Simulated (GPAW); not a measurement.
**Screening of a field by TiSi2N4 monolayer**

How does TiSi2N4 monolayer screen a perpendicular field?

Calculated with GPAW 26.7.0; GPAW, PAW setups; layer in a repeated cell with vacuum, relaxation of atoms and in-plane cell, in the first sound run; inputs show where later runs differ.

## (1) Set-up

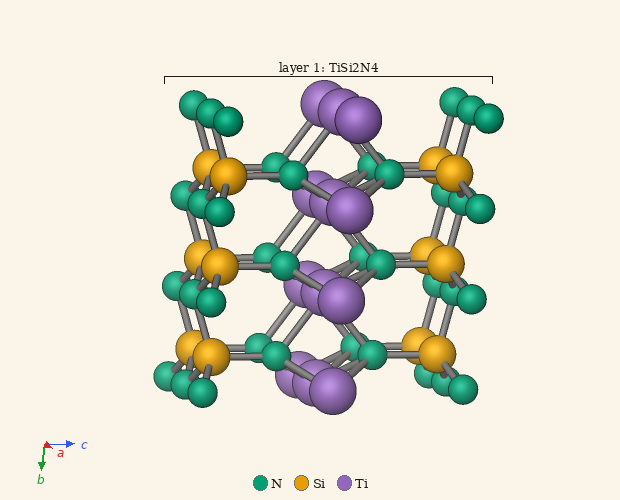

The cell as given, from the side, with the c axis across the page (nitrogen teal, silicon orange, titanium purple). 2×3×1 cells are drawn. Bonds to atoms that aren't drawn are left out. Some periodic images of atoms are drawn too.

The cell holds 7 atoms: 4 N, 2 Si and 1 Ti. Cell: a = 2.920 Å, b = 2.920 Å, c = 21.043 Å, α = 90.0°, β = 90.0°, γ = 120.0°. Vacuum lies along c.

## (2) Relaxation

The atoms are relaxed first, since the surface dipole, and with it the work function, follows the positions of the outer layers.

Input file run.py:

```python
import json
import numpy as np
from ase import Atoms
from ase.filters import FrechetCellFilter
from ase.optimize import BFGS
from gpaw import GPAW, PW

slab = Atoms(
    ['N', 'Si', 'N', 'Ti', 'N', 'Si', 'N'],
    positions=[
        [0.00000, 0.00000, 7.00000],
        [-0.00000, 1.68586, 7.46943],
        [-0.00000, 1.68586, 9.21943],
        [0.00000, 0.00000, 10.52126],
        [-0.00000, 1.68586, 11.82310],
        [-0.00000, 1.68586, 13.57310],
        [0.00000, 0.00000, 14.04253]],
    cell=[[2.92, 0.0, 0.0], [-1.46, 2.52879, 0.0], [0.0, 0.0, 21.0425]],
    pbc=[True, True, True])

slab.calc = GPAW(mode=PW(600), xc='PBE', kpts={'size': (12, 12, 1), 'gamma': True},
                 occupations={'name': 'fermi-dirac', 'width': 0.05}, nbands='200%',
                 convergence={'density': 1e-05}, maxiter=200,
                 symmetry={'tolerance': 1e-3}, txt='slab.txt')
result = {}
# The in-plane cell is free; stress needs a cell that repeats along all three vectors
path = []
opt = BFGS(FrechetCellFilter(slab, mask=[1, 1, 0, 0, 0, 1]), maxstep=0.2)
opt.attach(lambda: path.append((slab.get_potential_energy(), slab.positions.tolist(), slab.get_forces().tolist())))
result['relaxed'] = bool(opt.run(fmax=0.02, steps=45))
result['path'] = path
result['cell'] = slab.cell.tolist()
print('in-plane lattice', slab.cell.cellpar().round(4)[[0, 1, 5]])
energy = slab.get_potential_energy()
fermi = slab.calc.get_fermi_level()
v = slab.calc.get_electrostatic_potential().mean((0, 1)) - fermi
n = slab.calc.get_pseudo_density().mean((0, 1))
L = slab.cell[2, 2]
z = np.arange(len(v)) * L / len(v)
low, high = slab.positions[:, 2].min(), slab.positions[:, 2].max()
below, above = np.interp([low - 4.8, high + 4.8], z, v)
slopes = [np.interp(x, z, np.gradient(v, z)) for x in (low - 4.8, high + 4.8)]
eps = np.array([[slab.calc.get_eigenvalues(k, s) for k in range(len(slab.calc.get_ibz_k_points()))]
                for s in range(slab.calc.get_number_of_spins())]) - fermi
top, bottom = eps[eps < 0].max(), eps[eps > 0].min()
dipole = slab.get_dipole_moment()[2]
print(f'energy {energy:.4f} eV, Fermi level {fermi:.4f} eV, dipole {dipole:.5f} e A')
print(f'potential 4.8 A off the faces, from the Fermi level: lower {below:.4f} eV, upper {above:.4f} eV')
print(f'slope of the potential there: lower {slopes[0]:.5f}, upper {slopes[1]:.5f} eV/A')
print(f'nearest levels on the mesh: {top:.4f} and {bottom:.4f} eV')
print('magnetic moment', round(slab.get_magnetic_moment(), 3))
result.update(energy=energy, fermi=fermi, dipole=dipole, below=below, above=above, slopes=slopes, edges=[top, bottom],
              z=z.tolist(), v=v.tolist(), n=n.tolist(), positions=slab.positions.tolist(),
              forces=slab.get_forces(apply_constraint=False).tolist(), moments=slab.get_magnetic_moments().tolist())
json.dump(result, open('result.json', 'w'))
```

Command:

```bash
$ OMP_NUM_THREADS=1 OPENBLAS_NUM_THREADS=1 python run.py
```

What it wrote:

```text
Step          Energy          fmax
BFGS:    0      -57.021492        2.649501
BFGS:    1      -57.211982        1.375182
BFGS:    2      -57.330686        0.481657
BFGS:    3      -57.337959        0.429556
BFGS:    4      -57.351218        0.414380
BFGS:    5      -57.353023        0.267708
BFGS:    6      -57.353720        0.078844
BFGS:    7      -57.355048        0.073364
BFGS:    8      -57.360184        0.067837
BFGS:    9      -57.365547        0.067158
BFGS:   10      -57.369503        0.028522
BFGS:   11      -57.370018        0.004372
in-plane lattice [  2.9093   2.9093 120.    ]
energy -57.3700 eV, Fermi level 0.4256 eV, dipole 0.00047 e A
potential 4.8 A off the faces, from the Fermi level: lower 6.1256 eV, upper 6.1230 eV
slope of the potential there: lower -0.00013, upper 0.00128 eV/A
nearest levels on the mesh: -0.6344 and 0.7420 eV
magnetic moment 0.0
```

Elapsed: 18 min, on 1 thread of Arm Neoverse V1, shared host; peak memory 0.43 GiB.

This step gave:

| Quantity | Value |
| --- | --- |
| dipole along the normal | 4.75e-4 e·Å |
| levels nearest the Fermi level on the mesh | -0.6344, 0.7420 eV from the Fermi level |

The electrostatic potential energy of an electron (without an applied field's), less the Fermi level, planar mean oscillates, so the rows of the table below give means over windows of 1.05 Å about each position, cut where the curve ends. Its maxima inside the range that stand out by 2 % of the span (Å: eV): 8.7: 0.780, 9.7: -6.59, 11.3: -6.59, 12.4: 0.776. Its minima: 7.2: -22.3, 9.4: -12.0, 10.5: -20.5, 11.7: -12.0, 13.9: -22.3.

Electrostatic potential energy of an electron (without an applied field's), less the Fermi level, planar mean against z; means over each step:

```
z (Å)  electrostatic potential energy of an electron (without an applied field's), less the Fermi level, planar mean (eV)
 0.53                                                                                                                6.13
 1.58                                                                                                                6.13
 2.63                                                                                                                6.13
 3.68                                                                                                                6.12
 4.73                                                                                                                6.10
 5.78                                                                                                                5.20
 6.83                                                                                                               -11.2
 7.88                                                                                                               -12.8
 8.93                                                                                                               -3.97
 9.98                                                                                                               -11.7
11.03                                                                                                               -12.1
12.08                                                                                                               -4.36
13.13                                                                                                               -11.9
14.18                                                                                                               -12.2
15.23                                                                                                                5.05
16.28                                                                                                                6.09
17.33                                                                                                                6.12
18.38                                                                                                                6.12
19.43                                                                                                                6.12
20.48                                                                                                                6.12
```

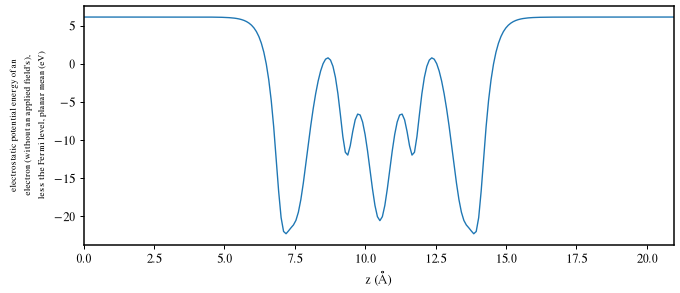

Electrostatic potential energy of an electron (without an applied field's), less the Fermi level, planar mean, plotted against z.

Table of pseudo valence density, planar mean by z:

```
z (Å)  pseudo valence density, planar mean (e/Å³)
    4                                      1.1e-4
    5                                     0.00274
    6                                      0.0770
    7                                       0.857
    8                                       0.284
    9                                       0.567
   10                                       0.774
   11                                       0.846
   12                                       0.600
   13                                       0.272
   14                                       0.866
   15                                      0.0899
   16                                     0.00311
   17                                      1.2e-4
```

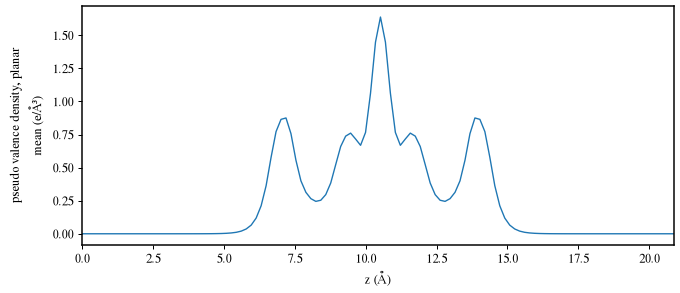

Pseudo valence density, planar mean, plotted against z.

The relaxation lowered the energy of the cell by 0.349 eV (energies extrapolated to zero smearing; the optimiser's log prints free energies). The largest force left on a free atom is 0.0044 eV/Å.

## (3) The slab's potential

The work function is the vacuum plateau of the electrostatic potential less the Fermi level; a dipole layer lets the two faces have plateaus of their own.

This step: GPAW, PAW setups; slab in vacuum (GPAW 26.7.0).

The cell differs from the one that the last finished run ended in (c 21.043 → 20.959 Å).

run.py: that of step 2 with these lines changed.

```diff
@@ -3,4 +3,2 @@
 from ase import Atoms
-from ase.filters import FrechetCellFilter
-from ase.optimize import BFGS
 from gpaw import GPAW, PW
@@ -11,24 +9,17 @@
         [0.00000, 0.00000, 7.00000],
-        [-0.00000, 1.68586, 7.46943],
-        [-0.00000, 1.68586, 9.21943],
-        [0.00000, 0.00000, 10.52126],
-        [-0.00000, 1.68586, 11.82310],
-        [-0.00000, 1.68586, 13.57310],
-        [0.00000, 0.00000, 14.04253]],
-    cell=[[2.92, 0.0, 0.0], [-1.46, 2.52879, 0.0], [0.0, 0.0, 21.0425]],
-    pbc=[True, True, True])
+        [-0.00000, 1.67966, 7.53211],
+        [-0.00000, 1.67966, 9.29153],
+        [-0.00000, -0.00000, 10.47960],
+        [-0.00000, 1.67966, 11.66767],
+        [-0.00000, 1.67966, 13.42710],
+        [0.00000, -0.00000, 13.95921]],
+    cell=[[2.90927, -0.0, 0.0], [-1.45463, 2.5195, 0.0], [0.0, 0.0, 20.9592]],
+    pbc=[True, True, False])
 
-slab.calc = GPAW(mode=PW(600), xc='PBE', kpts={'size': (12, 12, 1), 'gamma': True},
+slab.calc = GPAW(mode=PW(500), xc='PBE', kpts={'size': (12, 12, 1), 'gamma': True},
                  occupations={'name': 'fermi-dirac', 'width': 0.05}, nbands='200%',
                  convergence={'density': 1e-05}, maxiter=200,
+                 poissonsolver={'dipolelayer': 'xy'},
                  symmetry={'tolerance': 1e-3}, txt='slab.txt')
 result = {}
-# The in-plane cell is free; stress needs a cell that repeats along all three vectors
-path = []
-opt = BFGS(FrechetCellFilter(slab, mask=[1, 1, 0, 0, 0, 1]), maxstep=0.2)
-opt.attach(lambda: path.append((slab.get_potential_energy(), slab.positions.tolist(), slab.get_forces().tolist())))
-result['relaxed'] = bool(opt.run(fmax=0.02, steps=45))
-result['path'] = path
-result['cell'] = slab.cell.tolist()
-print('in-plane lattice', slab.cell.cellpar().round(4)[[0, 1, 5]])
 energy = slab.get_potential_energy()
```

What it wrote:

```text
energy -55.6154 eV, Fermi level 0.4764 eV, dipole 0.00008 e A
potential 4.8 A off the faces, from the Fermi level: lower 6.1070 eV, upper 6.1047 eV
slope of the potential there: lower -0.00152, upper 0.00152 eV/A
nearest levels on the mesh: -0.6341 and 0.7391 eV
magnetic moment 0.0
```

It took 61 s on 1 thread; peak memory 0.24 GiB.

This step gave:

```
dipole along the normal                    : 7.95e-5 e·Å
levels nearest the Fermi level on the mesh : -0.6341, 0.7391 eV from the Fermi level
upper work function                        : 6.105 eV
lower work function                        : 6.107 eV
upper ionisation energy                    : 6.739 eV
```

The electrostatic potential energy of an electron (without an applied field's), less the Fermi level, planar mean oscillates, so the rows of the table below give means over windows of 1.12 Å about each position, cut where the curve ends. Its maxima inside the range that stand out by 2 % of the span (Å: eV): 8.6: 0.746, 9.7: -6.56, 11.2: -6.56, 12.4: 0.746. Its minima: 7.1: -22.3, 9.4: -11.9, 10.5: -20.6, 11.6: -11.9, 13.8: -22.3.

Electrostatic potential energy of an electron (without an applied field's), less the Fermi level, planar mean against z; means over each step:

```
z (Å)  electrostatic potential energy of an electron (without an applied field's), less the Fermi level, planar mean (eV)
 0.56                                                                                                                6.11
 1.68                                                                                                                6.11
 2.80                                                                                                                6.11
 3.92                                                                                                                6.10
 5.04                                                                                                                6.00
 6.16                                                                                                                2.06
 7.28                                                                                                               -18.8
 8.40                                                                                                               -3.24
 9.52                                                                                                               -8.73
10.64                                                                                                               -15.0
11.76                                                                                                               -6.33
12.88                                                                                                               -8.03
14.00                                                                                                               -14.7
15.12                                                                                                                4.69
16.24                                                                                                                6.06
17.36                                                                                                                6.10
18.48                                                                                                                6.10
19.60                                                                                                                6.11
20.72                                                                                                                6.11
```

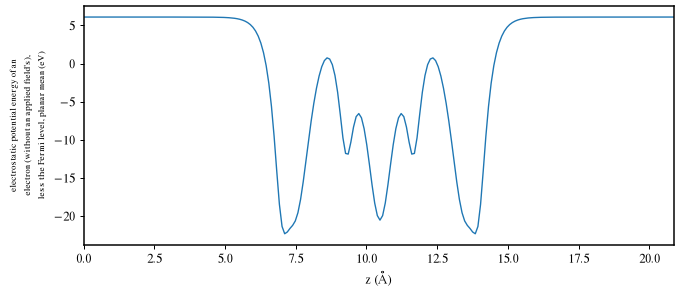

Electrostatic potential energy of an electron (without an applied field's), less the Fermi level, planar mean against z.

Pseudo valence density, planar mean against z:

```
z (Å)  pseudo valence density, planar mean (e/Å³)
    4                                      1.3e-4
    5                                     0.00318
    6                                      0.0874
    7                                       0.858
    8                                       0.274
    9                                       0.604
   10                                       0.853
   11                                       0.792
   12                                       0.574
   13                                       0.285
   14                                       0.851
   15                                      0.0768
   16                                     0.00281
   17                                      1.1e-4
```

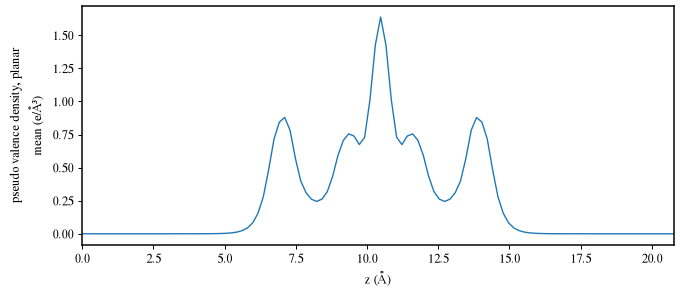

Pseudo valence density, planar mean against z.

Force by atom:

```
atom  x (eV/Å)  y (eV/Å)  z (eV/Å)   size
  N1     0.000     0.000    -0.151  0.151
 Si2     0.000     0.000     0.031  0.031
  N3     0.000     0.000     0.098  0.098
 Ti4     0.000     0.000     0.000  0.000
  N5     0.000     0.000    -0.098  0.098
 Si6     0.000     0.000    -0.031  0.031
  N7     0.000     0.000     0.151  0.151
```

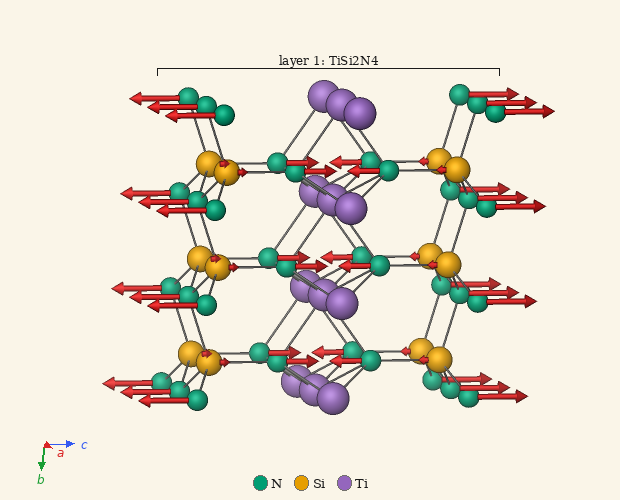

Force as arrows, the longest 0.151 eV/Å. Bonds to atoms that aren't drawn are left out. 2×3×1 cells are drawn. Some periodic images of atoms are drawn too.

The layer is gapped, so the Fermi level lies somewhere inside the gap, set by smearing and numerics, and these work functions are no property of the material; the band edges below the vacuum level are. The potential is flat to 0.002 eV/Å where it is read, so the vacuum is wide enough.

(Continued in part 2 of 3.)

[Logs are printed without paths, hosts, clocks, repeated set-up lines and the standing remarks that a program may print on its own settings, such as how far it seeks lower states.]

[Hosts, paths, dates, database ids (printed as entryN), source tags and the programs' standing remarks are cut or masked in the printed files.]
